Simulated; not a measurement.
**Molecular dynamics, with input and output: CH4AlFS (part 1 of 3)**

CH4AlFS, computed with RKS PBE0-D4/6-31G*.

It belongs to a series of runs on one base structure; here: dynamics from the start. Figures and captions count atoms from 1; the log counts them from 0 in places.

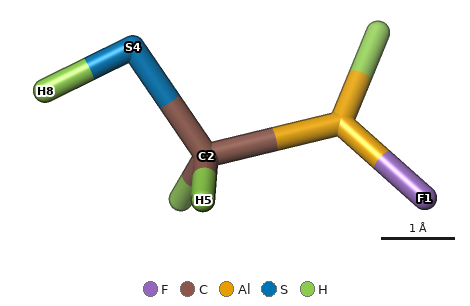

**Figure 1.** The structure as given in the input (stick view, seen at a tilt; atoms are numbered from 1 in the order of the input). Sticks mark near contacts.

### The input
```yaml
crystal:
  periodic: [false, false, false]
  atoms:
    - { symbol: F, position_ang: [2.634248, 0.195086, 0.785823] }
    - { symbol: C, position_ang: [-0.123422, -0.262275, -0.508207] }
    - { symbol: Al, position_ang: [1.025646, 0.59414, 0.819215] }
    - { symbol: S, position_ang: [-1.808412, -0.496033, 0.130627] }
    - { symbol: H, position_ang: [0.315318, -1.207781, -0.827916] }
    - { symbol: H, position_ang: [0.579951, 1.654233, 1.919354] }
    - { symbol: H, position_ang: [-0.138785, 0.398199, -1.365282] }
    - { symbol: H, position_ang: [-2.392345, -0.932569, -1.009415] }
basis:
  gaussian: { orbitals: "6-31G*" }
hamiltonian:
  xc: pbe0
  dispersion: d4
md:
  timestep: 1.0
  n_steps: 150
  ensemble: nvt_langevin
  temperature: 50.0
  initial_velocities: maxwell_boltzmann
  seed: 606721
  friction: 0.05
```

Launch command:
```bash
dft run input.yaml --threads 1 --pin off --max-ram 2048MiB --backend cpu --events-out ev --progress --plain --runs-dir out
```

### Log
```
Engine: dft, x86_64-unknown-linux-gnu
Functional definition: PBE0
  parameter a = 0.25
  parameter kappa = 0.804
  parameter beta = 0.06672455060314922
  exchange = (1 - a)*pbe_x(kappa = kappa, mu = beta*pi^2/3) + a*exact_x
  correlation = pbe_c(beta = beta)
781 factors; integrals over basis functions are off by at most 4.2e-4 eV
mean field evaluation 1: about -21236.8448 eV, gradient 4.7e1 eV
mean field evaluation 2: about -21232.8512 eV, gradient 6.6e1 eV
mean field evaluation 4: about -21241.1914 eV, gradient 2.6e0 eV
mean field evaluation 8: about -21241.2216 eV, gradient 1.1e-1 eV
mean field evaluation 16: about -21241.2216 eV, gradient 2.2e-5 eV
mean field -21241.22161611 eV, -780.6004965749 hartree, gradient 2.2e-5 eV, S^2 0.000000; 0 other end points of the search recorded, 0 dependent functions left out
the calculation of the forces begins
reference -21241.22164977 eV, -780.6004978118 hartree; 24, 24 occupied and 52, 52 virtual orbitals, 781 factors
md step     0: t =     0.00 fs  T =    43.8 K  F+E_penalty+E_count = -21241.34721668 eV  E_kin = 0.045241 eV  (25 SCF iters)
these checks for a lower state are left out or cut short: starts, cluster_reference, orbital_swaps, neighbouring_geometries, increment
781 factors; integrals over basis functions are off by at most 4.3e-4 eV
mean field -21241.21565116 eV, -780.6002773670 hartree, gradient 2.5e-5 eV, S^2 0.000000; 0 other end points of the search recorded, 0 dependent functions left out
the calculation of the forces begins
reference -21241.21568486 eV, -780.6002786056 hartree; 24, 24 occupied and 52, 52 virtual orbitals, 781 factors
md step     1: t =     1.00 fs  T =    39.0 K  F+E_penalty+E_count = -21241.34130274 eV  E_kin = 0.040293 eV  (23 SCF iters)
[... from here on the SCF iterations and repeated set-up lines of each step are left out, up to the last step ...]
md step     2: t =     2.00 fs  T =    40.6 K  F+E_penalty+E_count = -21241.33439648 eV  E_kin = 0.041967 eV  (23 SCF iters)
md step     3: t =     3.00 fs  T =    30.9 K  F+E_penalty+E_count = -21241.32772067 eV  E_kin = 0.031994 eV  (23 SCF iters)
md step     4: t =     4.00 fs  T =    24.2 K  F+E_penalty+E_count = -21241.32255390 eV  E_kin = 0.025033 eV  (23 SCF iters)
md step     5: t =     5.00 fs  T =    29.5 K  F+E_penalty+E_count = -21241.32091884 eV  E_kin = 0.030511 eV  (24 SCF iters)
md step     6: t =     6.00 fs  T =    37.7 K  F+E_penalty+E_count = -21241.32512896 eV  E_kin = 0.038973 eV  (24 SCF iters)
md step     7: t =     7.00 fs  T =    38.0 K  F+E_penalty+E_count = -21241.33251907 eV  E_kin = 0.039277 eV  (24 SCF iters)
md step     8: t =     8.00 fs  T =    30.7 K  F+E_penalty+E_count = -21241.33667974 eV  E_kin = 0.031707 eV  (24 SCF iters)
md step     9: t =     9.00 fs  T =    40.1 K  F+E_penalty+E_count = -21241.33596074 eV  E_kin = 0.041444 eV  (24 SCF iters)
md step    10: t =    10.00 fs  T =    26.6 K  F+E_penalty+E_count = -21241.32780218 eV  E_kin = 0.027457 eV  (24 SCF iters)
md step    11: t =    11.00 fs  T =    18.5 K  F+E_penalty+E_count = -21241.31808731 eV  E_kin = 0.019132 eV  (23 SCF iters)
md step    12: t =    12.00 fs  T =    24.4 K  F+E_penalty+E_count = -21241.32086464 eV  E_kin = 0.025256 eV  (22 SCF iters)
md step    13: t =    13.00 fs  T =    41.7 K  F+E_penalty+E_count = -21241.33343230 eV  E_kin = 0.043088 eV  (23 SCF iters)
md step    14: t =    14.00 fs  T =    37.5 K  F+E_penalty+E_count = -21241.33902490 eV  E_kin = 0.038787 eV  (30 SCF iters)
md step    15: t =    15.00 fs  T =    34.4 K  F+E_penalty+E_count = -21241.33525017 eV  E_kin = 0.035595 eV  (24 SCF iters)
md step    16: t =    16.00 fs  T =    28.3 K  F+E_penalty+E_count = -21241.32865429 eV  E_kin = 0.029238 eV  (23 SCF iters)
md step    17: t =    17.00 fs  T =    28.4 K  F+E_penalty+E_count = -21241.32813628 eV  E_kin = 0.029320 eV  (23 SCF iters)
md step    18: t =    18.00 fs  T =    29.1 K  F+E_penalty+E_count = -21241.33462688 eV  E_kin = 0.030052 eV  (23 SCF iters)
md step    19: t =    19.00 fs  T =    44.1 K  F+E_penalty+E_count = -21241.34245575 eV  E_kin = 0.045629 eV  (24 SCF iters)
md step    20: t =    20.00 fs  T =    44.9 K  F+E_penalty+E_count = -21241.34208231 eV  E_kin = 0.046430 eV  (26 SCF iters)
md step    21: t =    21.00 fs  T =    28.0 K  F+E_penalty+E_count = -21241.33319432 eV  E_kin = 0.028913 eV  (24 SCF iters)
md step    22: t =    22.00 fs  T =    23.6 K  F+E_penalty+E_count = -21241.32693974 eV  E_kin = 0.024367 eV  (23 SCF iters)
md step    23: t =    23.00 fs  T =    34.6 K  F+E_penalty+E_count = -21241.33197386 eV  E_kin = 0.035729 eV  (23 SCF iters)
md step    24: t =    24.00 fs  T =    48.6 K  F+E_penalty+E_count = -21241.34202458 eV  E_kin = 0.050224 eV  (24 SCF iters)
md step    25: t =    25.00 fs  T =    47.2 K  F+E_penalty+E_count = -21241.34677307 eV  E_kin = 0.048800 eV  (24 SCF iters)
md step    26: t =    26.00 fs  T =    36.3 K  F+E_penalty+E_count = -21241.34273691 eV  E_kin = 0.037575 eV  (24 SCF iters)
md step    27: t =    27.00 fs  T =    31.1 K  F+E_penalty+E_count = -21241.33731601 eV  E_kin = 0.032128 eV  (23 SCF iters)
md step    28: t =    28.00 fs  T =    50.8 K  F+E_penalty+E_count = -21241.33644516 eV  E_kin = 0.052536 eV  (23 SCF iters)
md step    29: t =    29.00 fs  T =    59.5 K  F+E_penalty+E_count = -21241.33664689 eV  E_kin = 0.061494 eV  (24 SCF iters)
md step    30: t =    30.00 fs  T =    53.4 K  F+E_penalty+E_count = -21241.33493322 eV  E_kin = 0.055186 eV  (23 SCF iters, 3 dispersion substeps)
md step    31: t =    31.00 fs  T =    48.6 K  F+E_penalty+E_count = -21241.32917067 eV  E_kin = 0.050307 eV  (24 SCF iters, 3 dispersion substeps)
md step    32: t =    32.00 fs  T =    33.1 K  F+E_penalty+E_count = -21241.32253045 eV  E_kin = 0.034202 eV  (24 SCF iters, 3 dispersion substeps)
md step    33: t =    33.00 fs  T =    35.0 K  F+E_penalty+E_count = -21241.32056997 eV  E_kin = 0.036151 eV  (23 SCF iters, 3 dispersion substeps)
md step    34: t =    34.00 fs  T =    41.6 K  F+E_penalty+E_count = -21241.32255252 eV  E_kin = 0.042992 eV  (23 SCF iters, 3 dispersion substeps)
md step    35: t =    35.00 fs  T =    51.0 K  F+E_penalty+E_count = -21241.32405609 eV  E_kin = 0.052779 eV  (24 SCF iters, 3 dispersion substeps)
md step    36: t =    36.00 fs  T =    59.3 K  F+E_penalty+E_count = -21241.32338020 eV  E_kin = 0.061317 eV  (23 SCF iters, 3 dispersion substeps)
md step    37: t =    37.00 fs  T =    63.5 K  F+E_penalty+E_count = -21241.31750684 eV  E_kin = 0.065638 eV  (29 SCF iters, 3 dispersion substeps)
md step    38: t =    38.00 fs  T =    49.5 K  F+E_penalty+E_count = -21241.31053283 eV  E_kin = 0.051167 eV  (24 SCF iters, 3 dispersion substeps)
md step    39: t =    39.00 fs  T =    53.4 K  F+E_penalty+E_count = -21241.31214949 eV  E_kin = 0.055230 eV  (24 SCF iters, 3 dispersion substeps)
md step    40: t =    40.00 fs  T =    54.3 K  F+E_penalty+E_count = -21241.31940430 eV  E_kin = 0.056170 eV  (24 SCF iters, 3 dispersion substeps)
md step    41: t =    41.00 fs  T =    62.2 K  F+E_penalty+E_count = -21241.32580845 eV  E_kin = 0.064286 eV  (30 SCF iters, 3 dispersion substeps)
md step    42: t =    42.00 fs  T =    57.7 K  F+E_penalty+E_count = -21241.32403893 eV  E_kin = 0.059649 eV  (26 SCF iters, 3 dispersion substeps)
md step    43: t =    43.00 fs  T =    52.2 K  F+E_penalty+E_count = -21241.31791235 eV  E_kin = 0.054019 eV  (30 SCF iters, 3 dispersion substeps)
md step    44: t =    44.00 fs  T =    50.6 K  F+E_penalty+E_count = -21241.31649419 eV  E_kin = 0.052285 eV  (23 SCF iters, 3 dispersion substeps)
md step    45: t =    45.00 fs  T =    54.2 K  F+E_penalty+E_count = -21241.32343540 eV  E_kin = 0.056045 eV  (24 SCF iters, 3 dispersion substeps)
md step    46: t =    46.00 fs  T =    56.9 K  F+E_penalty+E_count = -21241.33240055 eV  E_kin = 0.058859 eV  (30 SCF iters, 3 dispersion substeps)
md step    47: t =    47.00 fs  T =    69.6 K  F+E_penalty+E_count = -21241.33385433 eV  E_kin = 0.071957 eV  (29 SCF iters, 3 dispersion substeps)
md step    48: t =    48.00 fs  T =    61.3 K  F+E_penalty+E_count = -21241.32941664 eV  E_kin = 0.063440 eV  (30 SCF iters, 3 dispersion substeps)
md step    49: t =    49.00 fs  T =    76.3 K  F+E_penalty+E_count = -21241.32842867 eV  E_kin = 0.078883 eV  (24 SCF iters, 3 dispersion substeps)
md step    50: t =    50.00 fs  T =    68.7 K  F+E_penalty+E_count = -21241.33367822 eV  E_kin = 0.071085 eV  (24 SCF iters, 3 dispersion substeps)
md step    51: t =    51.00 fs  T =    74.9 K  F+E_penalty+E_count = -21241.34435964 eV  E_kin = 0.077432 eV  (24 SCF iters, 3 dispersion substeps)
md step    52: t =    52.00 fs  T =    90.9 K  F+E_penalty+E_count = -21241.35108424 eV  E_kin = 0.093998 eV  (29 SCF iters, 3 dispersion substeps)
md step    53: t =    53.00 fs  T =    84.7 K  F+E_penalty+E_count = -21241.34475199 eV  E_kin = 0.087590 eV  (29 SCF iters, 3 dispersion substeps)
md step    54: t =    54.00 fs  T =    69.0 K  F+E_penalty+E_count = -21241.33302030 eV  E_kin = 0.071309 eV  (24 SCF iters, 3 dispersion substeps)
md step    55: t =    55.00 fs  T =    68.5 K  F+E_penalty+E_count = -21241.32666016 eV  E_kin = 0.070832 eV  (24 SCF iters, 3 dispersion substeps)
md step    56: t =    56.00 fs  T =    65.6 K  F+E_penalty+E_count = -21241.32528911 eV  E_kin = 0.067811 eV  (24 SCF iters, 3 dispersion substeps)
md step    57: t =    57.00 fs  T =    65.5 K  F+E_penalty+E_count = -21241.32145884 eV  E_kin = 0.067729 eV  (24 SCF iters, 3 dispersion substeps)
md step    58: t =    58.00 fs  T =    52.7 K  F+E_penalty+E_count = -21241.31262098 eV  E_kin = 0.054467 eV  (24 SCF iters, 3 dispersion substeps)
md step    59: t =    59.00 fs  T =    46.3 K  F+E_penalty+E_count = -21241.30410439 eV  E_kin = 0.047836 eV  (24 SCF iters, 3 dispersion substeps)
md step    60: t =    60.00 fs  T =    49.0 K  F+E_penalty+E_count = -21241.30419979 eV  E_kin = 0.050703 eV  (23 SCF iters, 3 dispersion substeps)
md step    61: t =    61.00 fs  T =    56.4 K  F+E_penalty+E_count = -21241.31123797 eV  E_kin = 0.058312 eV  (23 SCF iters, 3 dispersion substeps)
md step    62: t =    62.00 fs  T =    60.9 K  F+E_penalty+E_count = -21241.31786394 eV  E_kin = 0.062949 eV  (24 SCF iters, 3 dispersion substeps)
md step    63: t =    63.00 fs  T =    57.9 K  F+E_penalty+E_count = -21241.31876282 eV  E_kin = 0.059857 eV  (26 SCF iters, 3 dispersion substeps)
md step    64: t =    64.00 fs  T =    53.3 K  F+E_penalty+E_count = -21241.31476657 eV  E_kin = 0.055146 eV  (29 SCF iters, 3 dispersion substeps)
md step    65: t =    65.00 fs  T =    51.6 K  F+E_penalty+E_count = -21241.31132869 eV  E_kin = 0.053396 eV  (24 SCF iters, 3 dispersion substeps)
md step    66: t =    66.00 fs  T =    58.7 K  F+E_penalty+E_count = -21241.31300045 eV  E_kin = 0.060667 eV  (24 SCF iters, 3 dispersion substeps)
md step    67: t =    67.00 fs  T =    60.5 K  F+E_penalty+E_count = -21241.31712600 eV  E_kin = 0.062545 eV  (23 SCF iters, 3 dispersion substeps)
md step    68: t =    68.00 fs  T =    63.5 K  F+E_penalty+E_count = -21241.32176899 eV  E_kin = 0.065677 eV  (24 SCF iters, 3 dispersion substeps)
md step    69: t =    69.00 fs  T =    55.6 K  F+E_penalty+E_count = -21241.32360205 eV  E_kin = 0.057453 eV  (24 SCF iters, 3 dispersion substeps)
md step    70: t =    70.00 fs  T =    48.3 K  F+E_penalty+E_count = -21241.32393107 eV  E_kin = 0.049995 eV  (24 SCF iters, 3 dispersion substeps)
md step    71: t =    71.00 fs  T =    40.5 K  F+E_penalty+E_count = -21241.32485315 eV  E_kin = 0.041874 eV  (23 SCF iters, 3 dispersion substeps)
md step    72: t =    72.00 fs  T =    39.2 K  F+E_penalty+E_count = -21241.32849938 eV  E_kin = 0.040493 eV  (23 SCF iters, 3 dispersion substeps)
md step    73: t =    73.00 fs  T =    37.0 K  F+E_penalty+E_count = -21241.33253622 eV  E_kin = 0.038286 eV  (24 SCF iters, 3 dispersion substeps)
md step    74: t =    74.00 fs  T =    27.1 K  F+E_penalty+E_count = -21241.33395288 eV  E_kin = 0.028048 eV  (24 SCF iters, 3 dispersion substeps)
md step    75: t =    75.00 fs  T =    32.7 K  F+E_penalty+E_count = -21241.33369558 eV  E_kin = 0.033820 eV  (24 SCF iters, 3 dispersion substeps)
md step    76: t =    76.00 fs  T =    35.0 K  F+E_penalty+E_count = -21241.33254624 eV  E_kin = 0.036209 eV  (23 SCF iters, 3 dispersion substeps)
md step    77: t =    77.00 fs  T =    34.9 K  F+E_penalty+E_count = -21241.33192745 eV  E_kin = 0.036077 eV  (23 SCF iters, 3 dispersion substeps)
md step    78: t =    78.00 fs  T =    37.1 K  F+E_penalty+E_count = -21241.33045065 eV  E_kin = 0.038314 eV  (24 SCF iters, 3 dispersion substeps)
md step    79: t =    79.00 fs  T =    40.5 K  F+E_penalty+E_count = -21241.32718369 eV  E_kin = 0.041877 eV  (24 SCF iters, 3 dispersion substeps)
md step    80: t =    80.00 fs  T =    40.9 K  F+E_penalty+E_count = -21241.32402029 eV  E_kin = 0.042308 eV  (24 SCF iters, 3 dispersion substeps)
md step    81: t =    81.00 fs  T =    53.4 K  F+E_penalty+E_count = -21241.32514667 eV  E_kin = 0.055209 eV  (23 SCF iters, 3 dispersion substeps)
md step    82: t =    82.00 fs  T =    55.4 K  F+E_penalty+E_count = -21241.32837850 eV  E_kin = 0.057320 eV  (24 SCF iters, 3 dispersion substeps)
md step    83: t =    83.00 fs  T =    52.4 K  F+E_penalty+E_count = -21241.32979364 eV  E_kin = 0.054195 eV  (24 SCF iters, 3 dispersion substeps)
md step    84: t =    84.00 fs  T =    55.9 K  F+E_penalty+E_count = -21241.32914805 eV  E_kin = 0.057800 eV  (30 SCF iters, 3 dispersion substeps)
md step    85: t =    85.00 fs  T =    42.4 K  F+E_penalty+E_count = -21241.32470083 eV  E_kin = 0.043884 eV  (26 SCF iters, 3 dispersion substeps)
md step    86: t =    86.00 fs  T =    34.7 K  F+E_penalty+E_count = -21241.32166739 eV  E_kin = 0.035886 eV  (24 SCF iters, 3 dispersion substeps)
md step    87: t =    87.00 fs  T =    32.1 K  F+E_penalty+E_count = -21241.32157565 eV  E_kin = 0.033184 eV  (24 SCF iters, 3 dispersion substeps)
md step    88: t =    88.00 fs  T =    37.0 K  F+E_penalty+E_count = -21241.32314527 eV  E_kin = 0.038216 eV  (23 SCF iters, 3 dispersion substeps)
md step    89: t =    89.00 fs  T =    36.2 K  F+E_penalty+E_count = -21241.32386866 eV  E_kin = 0.037396 eV  (24 SCF iters, 3 dispersion substeps)
md step    90: t =    90.00 fs  T =    38.4 K  F+E_penalty+E_count = -21241.32210097 eV  E_kin = 0.039747 eV  (24 SCF iters, 3 dispersion substeps)
md step    91: t =    91.00 fs  T =    33.4 K  F+E_penalty+E_count = -21241.32076056 eV  E_kin = 0.034511 eV  (23 SCF iters, 3 dispersion substeps)
md step    92: t =    92.00 fs  T =    41.4 K  F+E_penalty+E_count = -21241.32217966 eV  E_kin = 0.042806 eV  (23 SCF iters, 3 dispersion substeps)
md step    93: t =    93.00 fs  T =    38.2 K  F+E_penalty+E_count = -21241.32665101 eV  E_kin = 0.039487 eV  (23 SCF iters, 3 dispersion substeps)
md step    94: t =    94.00 fs  T =    41.1 K  F+E_penalty+E_count = -21241.33234449 eV  E_kin = 0.042476 eV  (23 SCF iters, 3 dispersion substeps)
md step    95: t =    95.00 fs  T =    35.8 K  F+E_penalty+E_count = -21241.33259670 eV  E_kin = 0.037036 eV  (23 SCF iters, 3 dispersion substeps)
md step    96: t =    96.00 fs  T =    28.8 K  F+E_penalty+E_count = -21241.32947187 eV  E_kin = 0.029818 eV  (23 SCF iters, 3 dispersion substeps)
```

The PBE0-D4/6-31G* dynamics run behind this (8 atoms in its input) took 8.5 min on one thread of Intel Xeon Platinum 8259CL (Skylake/Cascade Lake), with a peak memory of 0.16 GiB. The host was shared with other jobs. The program was a development build.
